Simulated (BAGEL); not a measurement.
# singlet C2H5O+, step by step

We compute the energy (singlet C2H5O+, HF/cc-pVDZ), then state gradients and their coupling (doublet C2H5O, CASSCF(3,3)/cc-pVDZ) of C2H5O. 

The calculation is run with BAGEL 1.2.2.

1 further run of the same task is left out (set aside as unsound or not needed).

## Step 1: The system as given

C2H5O+ has 8 atoms, charge +1, and is taken as a singlet. SMILES of the parent species: `CC[O]`. Geometry: relaxed at PBE0-D4/def2-TZVP. That shape belongs to the parent species and isn't relaxed for this state.

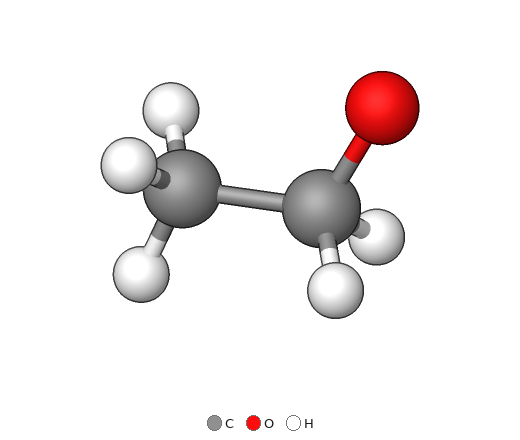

The structure, seen from a chosen angle (carbon grey, oxygen red, hydrogen white).

## Step 2: A single-point energy at HF/cc-pVDZ (density fitting with AutoAux) (run 1)

input.json reads:

```json
{ "bagel": [

{
  "title": "molecule",
  "basis": "cc-pvdz.json",
  "df_basis": "cc-pvdz-autoaux.json",
  "angstrom": "false",
  "finite_nucleus": "true",
  "geometry": [
    { "atom": "C", "xyz": [ -0.84810908,  1.12268629, -0.49983256 ] },
    { "atom": "C", "xyz": [  0.74228442, -1.05938047,  0.45315632 ] },
    { "atom": "O", "xyz": [  3.16812585, -0.49775386,  1.05824663 ] },
    { "atom": "H", "xyz": [ -2.76788185,  0.49756489, -0.93579238 ] },
    { "atom": "H", "xyz": [ -0.02059801,  1.92468606, -2.21097957 ] },
    { "atom": "H", "xyz": [ -0.95582347,  2.61197945,  0.92350916 ] },
    { "atom": "H", "xyz": [  0.79784237, -2.63560103, -0.92407607 ] },
    { "atom": "H", "xyz": [ -0.11584021, -1.96399236,  2.13557949 ] }
  ]
},
{
  "title": "hf",
  "charge": 1
},
{
  "title": "print",
  "file": "orbitals.molden",
  "orbitals": "true"
}

]}
```

The basis set cc-pVDZ is read from a file made from the Basis Set Exchange's data (not shown).

Run with:

```
$ BAGEL_NUM_THREADS=1 BAGEL input.json > input.out
```

Standard output:

```text
* using 1 threads per process

  ===============================================================
  ===============================================================

  *** Geometry ***

  { "atom" : "C", "xyz" : [     -0.848109,      1.122686,     -0.499833 ] },
  { "atom" : "C", "xyz" : [      0.742284,     -1.059380,      0.453156 ] },
  { "atom" : "O", "xyz" : [      3.168126,     -0.497754,      1.058247 ] },
  { "atom" : "H", "xyz" : [     -2.767882,      0.497565,     -0.935792 ] },
  { "atom" : "H", "xyz" : [     -0.020598,      1.924686,     -2.210980 ] },
  { "atom" : "H", "xyz" : [     -0.955823,      2.611979,      0.923509 ] },
  { "atom" : "H", "xyz" : [      0.797842,     -2.635601,     -0.924076 ] },
  { "atom" : "H", "xyz" : [     -0.115840,     -1.963992,      2.135579 ] },

  Number of auxiliary basis functions:      433

  Since a DF basis is specified, we compute 2- and 3-index integrals:
    o Being stored without compression. Storage requirement is 0.016 GB

  Number of basis functions:       67
  Number of electrons      :       25

    * METHOD: MOLECULE                             0.14

  *** RHF ***

  === Nuclear Repulsion ===
    74.5121426310

      * DIIS with orbital gradients will be used.

  === RHF iteration (cc-pvdz.json) ===
      0       -152.78334478          0.02064339           0.03
      1       -152.88246922          0.01913548           0.03
      2       -153.00111231          0.00370611           0.02
      3       -153.01585908          0.00220904           0.02
      4       -153.02091029          0.00090030           0.02
      5       -153.02228392          0.00019456           0.02
      6       -153.02232670          0.00004176           0.02
      7       -153.02232779          0.00001608           0.02
      8       -153.02232795          0.00000610           0.02
      9       -153.02232798          0.00000250           0.02
     10       -153.02232799          0.00000191           0.02
     11       -153.02232800          0.00000180           0.02
     12       -153.02232801          0.00000175           0.02
     13       -153.02232802          0.00000171           0.02
     14       -153.02232806          0.00000161           0.02
     15       -153.02232817          0.00000121           0.02
     16       -153.02232829          0.00000050           0.02
     17       -153.02232829          0.00000025           0.02
     18       -153.02232830          0.00000014           0.02
     19       -153.02232830          0.00000010           0.02
     20       -153.02232830          0.00000006           0.02
     21       -153.02232830          0.00000002           0.02
     22       -153.02232830          0.00000002           0.02
     23       -153.02232830          0.00000001           0.03
     24       -153.02232830          0.00000001           0.02
     25       -153.02232830          0.00000001           0.02
    * SCF iteration converged.

    * Permanent dipole moment:
           (    0.132429,     0.779498,    -0.133538) a.u.

    * METHOD: HF                                   0.71

    * METHOD: PRINT                                0.01

  ===============================================================
```

It took 0.99 s on 1 thread of Arm Neoverse V1, shared host.

## Step 3: Doublet neutral C2H5O: state gradients and their coupling at CASSCF(3,3)/cc-pVDZ (density fitting with AutoAux, 2 states averaged) (run 2)

input.json reads:

```json
{ "bagel" : [

{
  "title" : "molecule",
  "basis" : "cc-pvdz.json",
  "df_basis" : "cc-pvdz-autoaux.json",
  "finite_nucleus" : true,
  "geometry" : [
    { "atom" : "C", "xyz" : [    -0.84810908,     1.12268629,    -0.49983256 ] },
    { "atom" : "C", "xyz" : [     0.74228442,    -1.05938047,     0.45315632 ] },
    { "atom" : "O", "xyz" : [     3.16812585,    -0.49775386,     1.05824663 ] },
    { "atom" : "H", "xyz" : [    -2.76788185,     0.49756489,    -0.93579238 ] },
    { "atom" : "H", "xyz" : [    -0.02059801,     1.92468606,    -2.21097957 ] },
    { "atom" : "H", "xyz" : [    -0.95582347,     2.61197945,     0.92350916 ] },
    { "atom" : "H", "xyz" : [     0.79784237,    -2.63560103,    -0.92407607 ] },
    { "atom" : "H", "xyz" : [    -0.11584021,    -1.96399236,     2.13557949 ] }
  ]
},

{ "title" : "hf", "charge" : 1 },

{
  "title" : "forces",
  "dipole" : true,
  "grads" : [
    { "title" : "force", "target" : 0 },
    { "title" : "force", "target" : 1 },
    { "title" : "nacme", "target" : 0, "target2" : 1, "nacmtype" : "full" }
  ],
  "method" : [
    {
      "title" : "casscf",
      "nstate" : 2,
      "nact" : 3,
      "nclosed" : 11,
      "charge" : 0,
      "nspin" : 1,
      "active" : [4, 13, 17],
      "maxiter" : 200,
      "fci_algorithm" : "harrison",
      "natocc" : true
    }
  ]
}

]}
```

The basis set cc-pVDZ is read from a file made from the Basis Set Exchange's data (not shown).

Run with:

```
$ BAGEL_NUM_THREADS=1 BAGEL input.json > input.out
```

Standard output:

```text
* using 1 threads per process

  ===============================================================
  ===============================================================

  *** Geometry ***

  { "atom" : "C", "xyz" : [     -0.848109,      1.122686,     -0.499833 ] },
  { "atom" : "C", "xyz" : [      0.742284,     -1.059380,      0.453156 ] },
  { "atom" : "O", "xyz" : [      3.168126,     -0.497754,      1.058247 ] },
  { "atom" : "H", "xyz" : [     -2.767882,      0.497565,     -0.935792 ] },
  { "atom" : "H", "xyz" : [     -0.020598,      1.924686,     -2.210980 ] },
  { "atom" : "H", "xyz" : [     -0.955823,      2.611979,      0.923509 ] },
  { "atom" : "H", "xyz" : [      0.797842,     -2.635601,     -0.924076 ] },
  { "atom" : "H", "xyz" : [     -0.115840,     -1.963992,      2.135579 ] },

  Number of auxiliary basis functions:      433

  Since a DF basis is specified, we compute 2- and 3-index integrals:
    o Being stored without compression. Storage requirement is 0.016 GB

  Number of basis functions:       67
  Number of electrons      :       25

    * METHOD: MOLECULE                             0.14

  *** RHF ***

  === Nuclear Repulsion ===
    74.5121426310

      * DIIS with orbital gradients will be used.

  === RHF iteration (cc-pvdz.json) ===
      0       -152.78334478          0.02064339           0.02
      1       -152.88246922          0.01913548           0.02
      2       -153.00111231          0.00370611           0.02
      3       -153.01585908          0.00220904           0.02
      4       -153.02091029          0.00090030           0.02
      5       -153.02228392          0.00019456           0.02
      6       -153.02232670          0.00004176           0.02
      7       -153.02232779          0.00001608           0.02
      8       -153.02232795          0.00000610           0.02
      9       -153.02232798          0.00000250           0.02
     10       -153.02232799          0.00000191           0.02
     11       -153.02232800          0.00000180           0.02
     12       -153.02232801          0.00000175           0.02
     13       -153.02232802          0.00000171           0.02
     14       -153.02232806          0.00000161           0.03
     15       -153.02232817          0.00000121           0.02
     16       -153.02232829          0.00000050           0.02
     17       -153.02232829          0.00000025           0.02
     18       -153.02232830          0.00000014           0.02
     19       -153.02232830          0.00000010           0.02
     20       -153.02232830          0.00000006           0.02
     21       -153.02232830          0.00000002           0.02
     22       -153.02232830          0.00000002           0.02
     23       -153.02232830          0.00000001           0.02
     24       -153.02232830          0.00000001           0.02
     25       -153.02232830          0.00000001           0.02
    * SCF iteration converged.

    * Permanent dipole moment:
           (    0.132429,     0.779498,    -0.133538) a.u.

    * METHOD: HF                                   0.70

  The gradients will be computed analytically.
  ---------------------------
      CASSCF calculation
  ---------------------------

    ==== Active orbitals : =====
         Orbital 4
         Orbital 13
         Orbital 17
    ============================

    * nstate   :      2
    * nclosed  :     11
    * nact     :      3
    * nvirt    :     53
  === CASSCF iteration (cc-pvdz.json) ===

    * Using the second-order algorithm

      0  0      -153.38079478     2.39e-02      0.02
      0  1      -152.95857939     0.00e+00      0.02

      1  0      -153.44382058     2.39e-03      0.21
      1  1      -152.97551604     0.00e+00      0.21

      2  0      -153.45169466     8.64e-04      0.20
      2  1      -152.97768361     0.00e+00      0.20

      3  0      -153.45165354     2.23e-03      0.18
      3  1      -152.99955111     0.00e+00      0.18

      4  0      -153.42782402     3.77e-03      0.16
      4  1      -153.05600457     0.00e+00      0.16

      5  0      -153.43064705     1.70e-04      0.23
      5  1      -153.05715943     0.00e+00      0.23

      6  0      -153.43089301     1.18e-04      0.20
      6  1      -153.05799697     0.00e+00      0.20

      7  0      -153.43165303     5.22e-04      0.16
      7  1      -153.05853966     0.00e+00      0.16

      8  0      -153.45040307     4.66e-03      0.19
      8  1      -153.09425209     0.00e+00      0.19

      9  0      -153.46195308     3.98e-03      0.21
      9  1      -153.11462637     0.00e+00      0.21
[... 693 further lines ...]

    183  0      -153.47610181     2.42e-06      0.15
    183  1      -153.46139476     0.00e+00      0.15

    184  0      -153.47610725     2.39e-06      0.15
    184  1      -153.46138971     0.00e+00      0.15

    185  0      -153.47611254     2.36e-06      0.15
    185  1      -153.46138480     0.00e+00      0.15

    186  0      -153.47611768     2.33e-06      0.14
    186  1      -153.46138002     0.00e+00      0.14

    187  0      -153.47612267     2.29e-06      0.14
    187  1      -153.46137538     0.00e+00      0.14

    188  0      -153.47612753     2.26e-06      0.14
    188  1      -153.46137088     0.00e+00      0.14

    189  0      -153.47613225     2.23e-06      0.14
    189  1      -153.46136649     0.00e+00      0.14

    190  0      -153.47613684     2.20e-06      0.15
    190  1      -153.46136223     0.00e+00      0.15

    191  0      -153.47614129     2.17e-06      0.15
    191  1      -153.46135809     0.00e+00      0.15

[... 10 lines of this table left out ...]
    195  1      -153.46134267     0.00e+00      0.15

    196  0      -153.47616177     2.02e-06      0.15
    196  1      -153.46133908     0.00e+00      0.15

    197  0      -153.47616552     1.99e-06      0.15
    197  1      -153.46133560     0.00e+00      0.15

    198  0      -153.47616917     1.97e-06      0.15
    198  1      -153.46133221     0.00e+00      0.15

    199  0      -153.47617271     1.94e-06      0.14
    199  1      -153.46132892     0.00e+00      0.14

  ERROR: EXCEPTION RAISED:  Max iteration reached during the second-order optimization.
```

Wall time 31 s (1 thread of Arm Neoverse V1, shared host); peak memory 0.14 GiB.

The run stopped without converging.

## Step 4: Results

| quantity | value |
| --- | --- |
| run 1, HF/cc-pVDZ: total energy | -153.02233 Eh |
| run 1, HF/cc-pVDZ: HOMO energy | -20.41 eV |
| run 1, HF/cc-pVDZ: LUMO energy | -9.59 eV |
| run 1, HF/cc-pVDZ: HOMO–LUMO gap | 10.82 eV |
| doublet neutral C2H5O | no result (not converged) |

**Reading.** 1 of the 2 runs did not end normally.
